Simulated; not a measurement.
# Foreign atoms in GaN: formation energies and levels

Foreign atoms in GaN (F4̄3m): Cl on an N site (Cl_N); I on an N site (I_N); Se on an N site (Se_N); Br on an N site (Br_N); Sb on an N site (Sb_N); C on an N site (C_N). All were run with r²SCAN. Each line is the lowest formation energy of one defect, its slope the charge, its dots the transition levels. Chemical potentials are those of the pure elements.

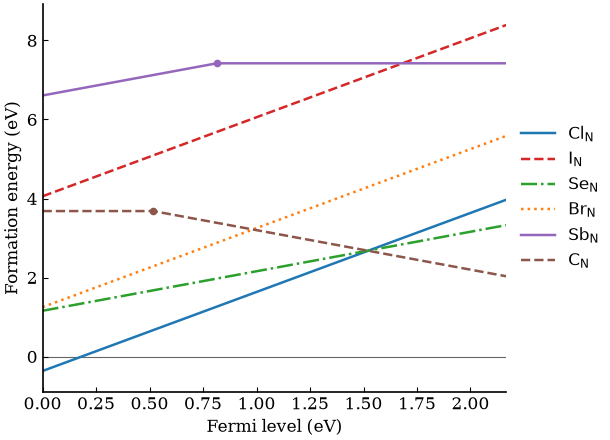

Cl_N, I_N, Se_N and Br_N are donors for every position of the Fermi level in the gap. C_N is an acceptor with its level in the gap, 0.52 eV above the valence edge. Sb_N is a donor with its level in the gap, 1.35 eV below the conduction edge.

| defect | charge states | transition levels above the valence edge (eV) |
| --- | --- | --- |
| Cl_N | +2 to 0 | none, +2 throughout |
| I_N | +2 to 0 | none, +2 throughout |
| Se_N | +1 to 0 | none, +1 throughout |
| Br_N | +2 to 0 | none, +2 throughout |
| Sb_N | +1 to 0 | +1/0 at 0.81 |
| C_N | 0 to −1 | 0/−1 at 0.52 |

Charged states carry finite-size corrections of up to 1.95 eV. The gap is 2.17 eV in r²SCAN, as a rule still less than the measured one. Compounds of the foreign elements can set lower chemical potentials, which raises each defect's energy by an amount of its own and leaves its levels alone; so compare slopes and levels rather than heights.

Unless a measurement is named, the values are calculated.

Measured cost of this study's runs, whether or not they are used above, on shared hosts:

| run | level | formula | atoms | charge | k-mesh | cutoff | hardware | runs | wall time |
| --- | --- | --- | --- | --- | --- | --- | --- | --- | --- |
| relaxation of atoms | r2SCAN, spin-polarised | Ga27N26Cl | 54 | -1 to +1 | 2×2×2 | 500 eV | 4 threads of Intel Xeon Platinum 8259CL at 2.50GHz (Skylake/Cascade Lake) | 3 | 15 to 35 min each |
| relaxation of atoms | r2SCAN | Ga27N26Cl; GaN | 2 to 54 | 0 to +2 | 2×2×2 to 6×6×6 | 500 eV | 4 threads of Intel Xeon Platinum 8259CL at 2.50GHz (Skylake/Cascade Lake) | 3 | 2.8 s to 15 min each |
| SCF and fields at the nuclei, from a saved state | r2SCAN, spin-polarised | Ga27N26Cl | 54 | -1 to +1 | 2×2×2 | 500 eV | 4 threads of Intel Xeon Platinum 8259CL at 2.50GHz (Skylake/Cascade Lake) | 3 | 2.2 to 2.3 min each |
| SCF, from a saved state | r2SCAN | Ga27N26Cl | 54 | 0 to +2 | 2×2×2 | 500 eV | 4 threads of Intel Xeon Platinum 8259CL at 2.50GHz (Skylake/Cascade Lake) | 5 | 55 s to 1.7 min each |
| SCF and bands | r2SCAN | GaN | 2 | 0 | 6×6×6 | 500 eV | 4 threads of Intel Xeon Platinum 8259CL at 2.50GHz (Skylake/Cascade Lake) | 1 | 2.6 s |
| place-levels (post-processing) | r2SCAN | Ga27N26Cl | 54 | 0 | – | – | 4 threads of Intel Xeon Platinum 8259CL at 2.50GHz (Skylake/Cascade Lake) | 1 | 0.96 s |
| relaxation of atoms | r2SCAN, spin-polarised | Ga27IN26 | 54 | -1 to +1 | 2×2×2 | 500 eV | 4 threads of Arm Neoverse V2 | 3 | 26 to 33 min each |
| relaxation of atoms | r2SCAN | Ga27IN26; GaN | 2 to 54 | 0 to +2 | 2×2×2 to 6×6×6 | 500 eV | 4 threads of Arm Neoverse V2 | 3 | 1.3 s to 13 min each |
| SCF and fields at the nuclei, from a saved state | r2SCAN, spin-polarised | Ga27IN26 | 54 | -1 to +1 | 2×2×2 | 500 eV | 4 threads of Arm Neoverse V2 | 3 | 1.7 to 1.9 min each |
| SCF, from a saved state | r2SCAN | Ga27IN26 | 54 | 0 to +2 | 2×2×2 | 500 eV | 4 threads of Arm Neoverse V2 | 5 | 41 to 79 s each |
| SCF and bands | r2SCAN | GaN | 2 | 0 | 6×6×6 | 500 eV | 4 threads of Arm Neoverse V2 | 1 | 1.4 s |
| place-levels (post-processing) | r2SCAN | Ga27IN26 | 54 | 0 | – | – | 4 threads of Arm Neoverse V2 | 1 | 0.43 s |
| relaxation of atoms | r2SCAN | Ga27SeN26; GaN | 2 to 54 | -1 to +1 | 2×2×2 to 6×6×6 | 500 eV | 8 threads of Intel Xeon Platinum 8259CL at 2.50GHz (Skylake/Cascade Lake) | 3 | 1.5 s to 2.9 min each |
| relaxation of atoms | r2SCAN, spin-polarised | Ga27SeN26 | 54 | -1 to 0 | 2×2×2 | 500 eV | 8 threads of Intel Xeon Platinum 8259CL at 2.50GHz (Skylake/Cascade Lake) | 2 | 8.1 to 14 min each |
| SCF, from a saved state | r2SCAN | Ga27SeN26 | 54 | -1 to +1 | 2×2×2 | 500 eV | 8 threads of Intel Xeon Platinum 8259CL at 2.50GHz (Skylake/Cascade Lake) | 2 | 30 to 31 s each |
| SCF, from a saved state | r2SCAN, spin-polarised | Ga27SeN26 | 54 | 0 | 2×2×2 | 500 eV | 8 threads of Intel Xeon Platinum 8259CL at 2.50GHz (Skylake/Cascade Lake) | 3 | 1.9 to 2 min each |
| SCF and fields at the nuclei, from a saved state | r2SCAN, spin-polarised | Ga27SeN26 | 54 | -1 to 0 | 2×2×2 | 500 eV | 8 threads of Intel Xeon Platinum 8259CL at 2.50GHz (Skylake/Cascade Lake) | 2 | 64 to 79 s each |
| SCF and bands | r2SCAN | GaN | 2 | 0 | 6×6×6 | 500 eV | 8 threads of Intel Xeon Platinum 8259CL at 2.50GHz (Skylake/Cascade Lake) | 1 | 1.7 s |
| place-levels (post-processing) | r2SCAN | Ga27SeN26 | 54 | 0 | – | – | 8 threads of Intel Xeon Platinum 8259CL at 2.50GHz (Skylake/Cascade Lake) | 1 | 0.64 s |
| relaxation of atoms | r2SCAN, spin-polarised | Ga27BrN26; Ga27SbN26; Ga27CN26 | 54 | -1 to +1 | 2×2×2 | 500 eV | 4 threads of Arm Neoverse V1 | 7 | 11 to 45 min each |
| relaxation of atoms | r2SCAN | various | 2 to 54 | -1 to +2 | 2×2×2 to 6×6×6 | 500 eV | 4 threads of Arm Neoverse V1 | 8 | 1.5 s to 15 min each |
| SCF and fields at the nuclei, from a saved state | r2SCAN, spin-polarised | Ga27BrN26; Ga27SbN26; Ga27CN26 | 54 | -1 to +1 | 2×2×2 | 500 eV | 4 threads of Arm Neoverse V1 | 7 | 1.9 to 4.4 min each |
| SCF, from a saved state | r2SCAN | Ga27BrN26; Ga27SbN26; Ga27CN26 | 54 | -1 to +2 | 2×2×2 | 500 eV | 4 threads of Arm Neoverse V1 | 10 | 54 s to 1.8 min each |
| SCF and bands | r2SCAN | GaN | 2 | 0 | 6×6×6 | 500 eV | 4 threads of Arm Neoverse V1 | 3 | 1.6 to 1.7 s each |
| place-levels (post-processing) | r2SCAN | Ga27BrN26; Ga27SbN26; Ga27CN26 | 54 | 0 | – | – | 4 threads of Arm Neoverse V1 | 3 | 0.36 to 0.5 s each |
| SCF, from a saved state | r2SCAN, spin-polarised | Ga27CN26 | 54 | 0 | 2×2×2 | 500 eV | 4 threads of Arm Neoverse V1 | 3 | 4.2 to 5.1 min each |

Each time is that of one step. Some steps read the files of earlier runs, which need not all be listed here.
